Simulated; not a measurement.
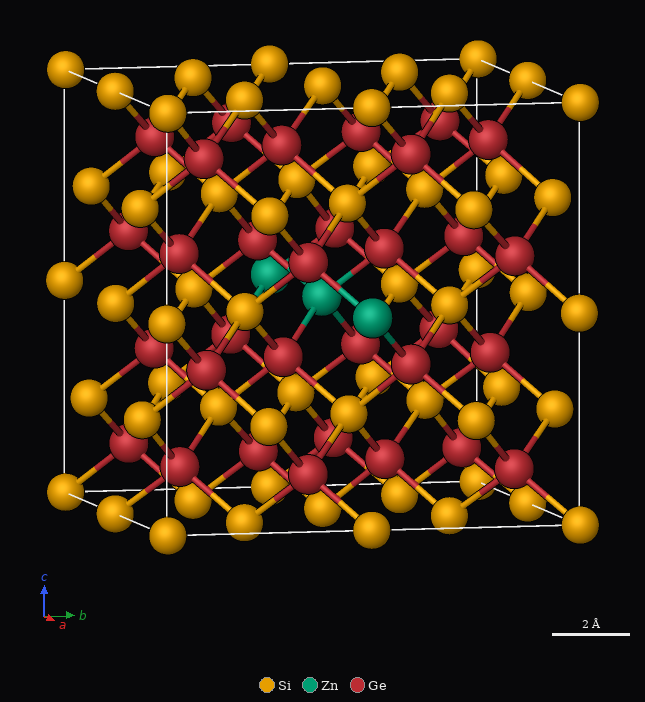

Figure 1. The input geometry (ball-and-stick view of the cell of the calculation, seen slightly off an axis). Near neighbours in the crystal (not all of them lie inside the picture): Si has 4 Ge at 2.30 to 2.47 Å; Zn has 4 Ge at 2.34 to 2.43 Å; Ge has 4 Si at 2.30 to 2.47 Å; Ge has 3 Si at 2.36 to 2.44 Å and 1 Zn at 2.34 to 2.43 Å.

## Geometry relaxation, with input and output: Zn₂Ge₃₂Si₃₀ (part 1 of 3)

- system: Zn₂Ge₃₂Si₃₀ (defect cell, 64 atoms in the cell)
- method: DFT, PBEsol, PAW, plane waves

The input
```yaml
crystal:
  lattice:
    - [11.079496, 0.000000, 0.000000]
    - [0.000000, 11.079496, 0.000000]
    - [0.000000, 0.000000, 11.079496]
  atoms:
    - { symbol: Si, position: [0.000890, 0.002788, 0.999610] }
    - { symbol: Si, position: [0.006109, 0.999171, 0.501541] }
    - { symbol: Si, position: [0.999913, 0.497442, 0.000197] }
    - { symbol: Si, position: [0.498881, 0.999578, 0.999988] }
    - { symbol: Si, position: [0.495785, 0.001520, 0.497620] }
    - { symbol: Si, position: [0.500302, 0.502091, 0.000189] }
    - { symbol: Si, position: [0.249457, 0.250014, 0.999937] }
    - { symbol: Si, position: [0.248098, 0.252298, 0.499790] }
    - { symbol: Si, position: [0.250017, 0.750678, 0.000303] }
    - { symbol: Si, position: [0.249370, 0.750295, 0.498870] }
    - { symbol: Si, position: [0.750038, 0.250748, 0.998575] }
    - { symbol: Si, position: [0.750214, 0.251786, 0.498186] }
    - { symbol: Si, position: [0.749911, 0.747649, 0.002303] }
    - { symbol: Si, position: [0.748802, 0.748549, 0.500920] }
    - { symbol: Si, position: [0.249226, 0.998138, 0.248230] }
    - { symbol: Si, position: [0.253748, 0.002237, 0.750040] }
    - { symbol: Si, position: [0.250636, 0.498834, 0.248086] }
    - { symbol: Si, position: [0.250421, 0.501305, 0.752385] }
    - { symbol: Si, position: [0.751118, 0.002770, 0.248464] }
    - { symbol: Si, position: [0.749075, 0.998166, 0.748636] }
    - { symbol: Si, position: [0.747505, 0.504490, 0.249391] }
    - { symbol: Si, position: [0.750188, 0.500130, 0.748318] }
    - { symbol: Si, position: [0.001391, 0.247448, 0.252164] }
    - { symbol: Si, position: [0.999541, 0.250384, 0.750281] }
    - { symbol: Si, position: [0.001121, 0.750396, 0.253417] }
    - { symbol: Si, position: [0.998854, 0.745090, 0.752091] }
    - { symbol: Si, position: [0.499660, 0.249859, 0.246020] }
    - { symbol: Si, position: [0.499872, 0.251626, 0.751085] }
    - { symbol: Si, position: [0.501244, 0.749810, 0.249704] }
    - { symbol: Si, position: [0.498695, 0.749773, 0.748888] }
    - { symbol: Zn, position: [0.999469, 0.499694, 0.502324], spin: 0.2 }
    - { symbol: Zn, position: [0.500141, 0.500215, 0.502469], spin: 0.2 }
    - { symbol: Ge, position: [0.126817, 0.124858, 0.125305] }
    - { symbol: Ge, position: [0.123833, 0.124825, 0.627891] }
    - { symbol: Ge, position: [0.122413, 0.621293, 0.125121] }
    - { symbol: Ge, position: [0.124732, 0.624581, 0.621054], spin: 0.2 }
    - { symbol: Ge, position: [0.624781, 0.125217, 0.121659] }
    - { symbol: Ge, position: [0.624817, 0.123582, 0.625579] }
    - { symbol: Ge, position: [0.626395, 0.621877, 0.127754] }
    - { symbol: Ge, position: [0.621010, 0.621644, 0.625269], spin: 0.2 }
    - { symbol: Ge, position: [0.376565, 0.377041, 0.126326] }
    - { symbol: Ge, position: [0.375131, 0.375358, 0.625280], spin: 0.2 }
    - { symbol: Ge, position: [0.375235, 0.870306, 0.121978] }
    - { symbol: Ge, position: [0.376063, 0.874905, 0.622806] }
    - { symbol: Ge, position: [0.875667, 0.374206, 0.122483] }
    - { symbol: Ge, position: [0.876025, 0.375054, 0.624103], spin: 0.2 }
    - { symbol: Ge, position: [0.875897, 0.873592, 0.123321] }
    - { symbol: Ge, position: [0.874424, 0.875442, 0.626847] }
    - { symbol: Ge, position: [0.374069, 0.124947, 0.375743] }
    - { symbol: Ge, position: [0.375068, 0.126056, 0.876546] }
    - { symbol: Ge, position: [0.374829, 0.625104, 0.372841], spin: 0.2 }
    - { symbol: Ge, position: [0.376040, 0.626186, 0.875743] }
    - { symbol: Ge, position: [0.878794, 0.126963, 0.375866] }
    - { symbol: Ge, position: [0.871926, 0.122603, 0.875688] }
    - { symbol: Ge, position: [0.873712, 0.624179, 0.377029], spin: 0.2 }
    - { symbol: Ge, position: [0.880356, 0.622383, 0.874494] }
    - { symbol: Ge, position: [0.123450, 0.372534, 0.376457], spin: 0.2 }
    - { symbol: Ge, position: [0.126659, 0.373776, 0.877776] }
    - { symbol: Ge, position: [0.126025, 0.876494, 0.377393] }
    - { symbol: Ge, position: [0.127217, 0.878984, 0.868944] }
    - { symbol: Ge, position: [0.624072, 0.376102, 0.374916], spin: 0.2 }
    - { symbol: Ge, position: [0.624215, 0.372553, 0.876019] }
    - { symbol: Ge, position: [0.626694, 0.876912, 0.372921] }
    - { symbol: Ge, position: [0.623677, 0.873248, 0.876145] }
  symmetry: { detect: false }
kpoints:
  mp_grid: { grid: [1, 1, 1], shift: [0.25, 0.25, 0.25] }
hamiltonian:
  xc: pbesol
magnetization:
  spin_polarized: true
scf:
  occupations: { method: fermi_dirac, width: 0.01 }
relax:
  f_tol: 0.03
  max_steps: 80
  escape_saddle: false
  adjacent_minimum: "off"
output:
  forces: true
  eigenvalues: true
  populations: true
```

Launched with:
```bash
dft run in.yaml --threads 4 --pin off --max-ram 42750MiB --runs-dir r --events-out ev --progress --plain --backend cuda --devices 0, --max-vram 37GiB
```

The program's output
```
Pseudopotentials: kind: paw
Functional definition: PBEsol
  exchange = pbesol_x
  correlation = pbesol_c
Crystal: 64 atoms, lattice volume = 1360.066 Å³
Basis set: ecut = 420 eV, 26745 PW (Γ), exchange–correlation on 150×150×150 points (8 copies of the dense FFT grid, shifted against one another)
Bands: 361, of which v1, the nominal top of the filled ones, is band 296 counted from 1 (295 counted from 0)
Symmetry: 1 space group operations
k-points: 1
Non-local potential: Si, projectors of the file, l = 0: 2, l = 1: 2, l = 2: 2
Non-local potential: Zn, projectors of the file, l = 0: 2, l = 1: 2, l = 2: 3, l = 3: 1
Non-local potential: Ge, projectors of the file, l = 0: 2, l = 1: 2, l = 2: 3, l = 3: 1
PAW form: soft (Blöchl's): semilocal exchange-correlation on the pseudo side does not see the compensation charge
PAW frozen core: Si, regenerated for the run's functional, and the local potential with it (the file was generated under x = pbe(κ = 0.804, μ = 0.2195149727645171), c = pbe(β = 0.06672455060314922))
PAW frozen core: Zn, regenerated for the run's functional, and the local potential with it (the file was generated under x = pbe(κ = 0.804, μ = 0.2195149727645171), c = pbe(β = 0.06672455060314922))
PAW frozen core: Ge, regenerated for the run's functional, and the local potential with it (the file was generated under x = pbe(κ = 0.804, μ = 0.2195149727645171), c = pbe(β = 0.06672455060314922))
PAW one-centre angular grid: Si, 110 points (default); XC on 64 Gauss nodes
PAW one-centre angular grid: Zn, 590 points (default); XC on 64 Gauss nodes
PAW one-centre angular grid: Ge, 590 points (default); XC on 64 Gauss nodes
Initial density: superposition of atomic densities (chi_scale 0.1, normalization cell)
Starting moments: Σ|m| = 2 μB on 10 of 64 sites
Initial wavefunctions: pseudopotential atomic-orbital guess
Functional: x = pbesol(κ = 0.804, μ = 0.12345679012345678), c = pbesol(β = 0.046)
SCF iter   1: F=—  HF=-161318.923935 eV  |F-HF|=—  |Δ(HF+E_count)|=         —  Δρ=2.21e-2 (↑2.21e-2 ↓2.08e-2)  dr2=1.89e1  dr2_m=7.63e-1  M=0.003 μB ∫|m|=0.202 μB  β_m=0.30  ethr=3.10e-3  ⟨swp⟩=5.0  Hψ=2542  notcnv=0  defer=95
preconditioner: auto → Resta (q_TF=auto, 2.375 Å⁻¹)  ε∞=2.8  [insulator: Δε(μ)=0.130 eV  Ē_g=18.215 eV  σ=0.010 eV  W_gap=1.00  n_scr=304 (ndim 8)  ℏωp=24.5 eV  f_vac=0.000  D(μ)=0.31/eV (n_scr^D=0)  ε∞_Penn≈2.8]
spin=Collinear: Resta preconditioning applied to the charge; magnetization (m = ρ↑ − ρ↓) channel mixes plain (no charge-response kernel on spin).
SCF iter   2: F=—  HF=-161316.728064 eV  |F-HF|=—  |Δ(HF+E_count)|=    2.20e0  Δρ=1.53e-2 (↑1.50e-2 ↓1.53e-2)  dr2=9.43e0  dr2_m=3.84e-1  M=0.000 μB ∫|m|=0.147 μB  β_m=0.30  ethr=3.10e-3  ⟨swp⟩=2.0  Hψ=1017  notcnv=0  defer=118
SCF iter   3: F=—  HF=-161314.739722 eV  |F-HF|=—  |Δ(HF+E_count)|=    1.99e0  Δρ=5.89e-3 (↑5.58e-3 ↓5.89e-3)  dr2=1.09e0  dr2_m=1.91e-1  M=0.000 μB ∫|m|=0.110 μB  β_m=0.30  ethr=1.59e-3  ⟨swp⟩=2.0  Hψ=843  notcnv=0  defer=118
SCF iter   4: F=—  HF=-161314.584915 eV  |F-HF|=—  |Δ(HF+E_count)|=   1.55e-1  Δρ=3.32e-3 (↑2.70e-3 ↓3.32e-3)  dr2=1.60e-1  dr2_m=9.56e-2  M=0.000 μB ∫|m|=0.081 μB  β_m=0.30  ethr=1.85e-4  ⟨swp⟩=2.0  Hψ=808  notcnv=0  defer=118
SCF iter   5: F=—  HF=-161314.590873 eV  |F-HF|=—  |Δ(HF+E_count)|=   5.96e-3  Δρ=2.34e-3 (↑1.94e-3 ↓2.34e-3)  dr2=4.67e-2  dr2_m=4.77e-2  M=0.000 μB ∫|m|=0.061 μB  β_m=0.30  ethr=2.70e-5  ⟨swp⟩=4.0  Hψ=861  notcnv=0  defer=112
SCF iter   6: F=—  HF=-161314.603936 eV  |F-HF|=—  |Δ(HF+E_count)|=   1.31e-2  Δρ=1.56e-3 (↑1.41e-3 ↓1.56e-3)  dr2=1.41e-2  dr2_m=2.38e-2  M=0.000 μB ∫|m|=0.046 μB  β_m=0.30  ethr=7.88e-6  ⟨swp⟩=2.0  Hψ=776  notcnv=0  defer=112
SCF iter   7: F=—  HF=-161314.616371 eV  |F-HF|=—  |Δ(HF+E_count)|=   1.24e-2  Δρ=1.01e-3 (↑1.01e-3 ↓9.94e-4)  dr2=2.74e-3  dr2_m=1.19e-2  M=0.000 μB ∫|m|=0.035 μB  β_m=0.30  ethr=2.38e-6  ⟨swp⟩=2.0  Hψ=856  notcnv=0  defer=112
Mixer restart at iter 7: flushing history
spin-set hold released at iteration 7 (site moments contracting): the magnetisation degrees of freedom join the quasi-Newton model from the next iteration; the mixer history was flushed
SCF iter   8: F=—  HF=-161314.617665 eV  |F-HF|=—  |Δ(HF+E_count)|=   1.29e-3  Δρ=7.12e-4 (↑7.12e-4 ↓7.08e-4)  dr2=1.42e-3  dr2_m=5.95e-3  M=0.000 μB ∫|m|=0.027 μB  β_m=0.65  ethr=4.63e-7  ⟨swp⟩=1.5  Hψ=615  notcnv=0  defer=112
SCF iter   9: F=—  HF=-161314.619778 eV  |F-HF|=—  |Δ(HF+E_count)|=   2.11e-3  Δρ=5.04e-5 (↑5.04e-5 ↓4.28e-5)  dr2=3.12e-4  dr2_m=1.42e-6  M=0.000 μB ∫|m|=0.005 μB  β_m=0.60  ethr=2.41e-7  ⟨swp⟩=2.0  Hψ=921  notcnv=0  defer=112
SCF iter  10: F=—  HF=-161314.619797 eV  |F-HF|=—  |Δ(HF+E_count)|=   1.97e-5  Δρ=3.42e-5 (↑3.26e-5 ↓3.42e-5)  dr2=2.67e-4  dr2_m=7.65e-7  M=0.000 μB ∫|m|=0.003 μB  β_m=0.56  ethr=5.26e-8  ⟨swp⟩=2.0  Hψ=977  notcnv=0  defer=112
SCF iter  11: F=—  HF=-161314.619802 eV  |F-HF|=—  |Δ(HF+E_count)|=   4.82e-6  Δρ=1.55e-5 (↑1.55e-5 ↓1.52e-5)  dr2=3.03e-5  dr2_m=2.62e-7  M=0.000 μB ∫|m|=0.002 μB  β_m=0.60  ethr=4.52e-8  ⟨swp⟩=2.0  Hψ=702  notcnv=0  defer=112
SCF iter  12: F=-161314.619809 eV  HF=-161314.619813 eV  |F-HF|=4.66e-6  |Δ(HF+E_count)|=   1.12e-5  Δρ=9.64e-6 (↑9.64e-6 ↓9.48e-6)  dr2=1.15e-5  dr2_m=5.66e-8  M=0.000 μB ∫|m|=0.001 μB  ethr=3.80e-9  ⟨swp⟩=10.0  Hψ=3057  notcnv=0
WARN: the starting moments were not kept: the SCF closed with an absolute magnetisation of 1.4e-3 μB, where they sum to 2 μB in size (10 sites). That is at most 0.1 of that sum. Measured as dr2_m measures the in/out step, that magnetisation stands 1.9e-8 eV from none, at or under the dr2_threshold of 2.3e-5 eV: it is no larger than a step whose dr2_m would equal this threshold. The system may hold
SCF 1 converged in 12 iterations: F = -161314.619809 eV  dr2 = 1.15e-5
  greatest PAW one-centre occupation: 0.998 electrons in one spin orbital (limit 2), on the Ge atom at site 45 (counted from 0), in its partial waves of l = 2
relax step   1: F+E_penalty+E_count = -161314.61980854 eV  Δ(F+E_penalty+E_count) = +0.000e0 eV  max|allowed force component| = 8.434e-1 eV/Å  Δτ_max = 0.0000 Å  (12 SCF iters, dr2 threshold 2.25e-5 eV, accepted)
Initial density: handed on by an earlier stage of this run
Starting moments: Σ|m| = 2 μB on 10 of 64 sites; this step starts from the density that it was given
Initial wavefunctions: those handed on with the density
iter 1 solved again at ethr=1.25e-5 eV; its pass at ethr=3.10e-3 eV (dr2=7.41e-2 eV) is discarded
SCF iter   1: F=—  HF=-161315.076211 eV  |F-HF|=—  |Δ(HF+E_count)|=         —  Δρ=1.72e-3 (↑1.47e-3 ↓1.72e-3)  dr2=8.20e-2  dr2_m=6.93e-3  M=-0.000 μB ∫|m|=0.012 μB  β_m=0.30  ethr=1.25e-5  ⟨swp⟩=2.0  Hψ=2006  notcnv=0  defer=112
preconditioner: auto → Resta (q_TF=auto, 2.375 Å⁻¹)  ε∞=2.8  [insulator: Δε(μ)=0.216 eV  Ē_g=18.331 eV  σ=0.010 eV  W_gap=1.00  n_scr=304 (ndim 8)  ℏωp=24.5 eV  f_vac=0.001  D(μ)=0.01/eV (n_scr^D=0)  ε∞_Penn≈2.8]
spin=Collinear: Resta preconditioning applied to the charge; magnetization (m = ρ↑ − ρ↓) channel mixes plain (no charge-response kernel on spin).
SCF iter   2: F=—  HF=-161315.068745 eV  |F-HF|=—  |Δ(HF+E_count)|=   7.47e-3  Δρ=1.20e-3 (↑1.03e-3 ↓1.20e-3)  dr2=3.35e-2  dr2_m=3.44e-3  M=-0.000 μB ∫|m|=0.009 μB  β_m=0.58  ethr=1.25e-5  ⟨swp⟩=2.0  Hψ=628  notcnv=0  defer=112
SCF iter   3: F=—  HF=-161315.067084 eV  |F-HF|=—  |Δ(HF+E_count)|=   1.66e-3  Δρ=2.51e-4 (↑2.34e-4 ↓2.51e-4)  dr2=6.97e-3  dr2_m=8.19e-5  M=-0.000 μB ∫|m|=0.003 μB  β_m=0.55  ethr=5.66e-6  ⟨swp⟩=3.0  Hψ=838  notcnv=0  defer=112
SCF iter   4: F=—  HF=-161315.066514 eV  |F-HF|=—  |Δ(HF+E_count)|=   5.69e-4  Δρ=8.52e-5 (↑8.47e-5 ↓8.52e-5)  dr2=9.21e-4  dr2_m=3.27e-6  M=-0.000 μB ∫|m|=0.001 μB  β_m=0.57  ethr=1.18e-6  ⟨swp⟩=2.0  Hψ=770  notcnv=0  defer=112
SCF iter   5: F=—  HF=-161315.066513 eV  |F-HF|=—  |Δ(HF+E_count)|=   9.89e-7  Δρ=5.27e-5 (↑5.26e-5 ↓5.27e-5)  dr2=8.05e-4  dr2_m=7.72e-8  M=-0.000 μB ∫|m|=0.001 μB  β_m=0.47  ethr=1.56e-7  ⟨swp⟩=2.0  Hψ=824  notcnv=0  defer=112
the starting moments were not kept: the SCF closed with an absolute magnetisation of 5.3e-4 μB, where they sum to 2 μB in size (10 sites). That is at most 0.1 of that sum. Measured as dr2_m measures the in/out step, that magnetisation stands 2.6e-9 eV from none, at or under the dr2_threshold of 4.4e-5 eV: it is no larger than a step whose dr2_m would equal this threshold.
```

Timing: the PBEsol relaxation behind this (64 atoms in its input) needed 8.2 s of wall time on one NVIDIA H100 GPU, with 4 threads of AMD EPYC 7R13. The host was shared, and the program was a development build.
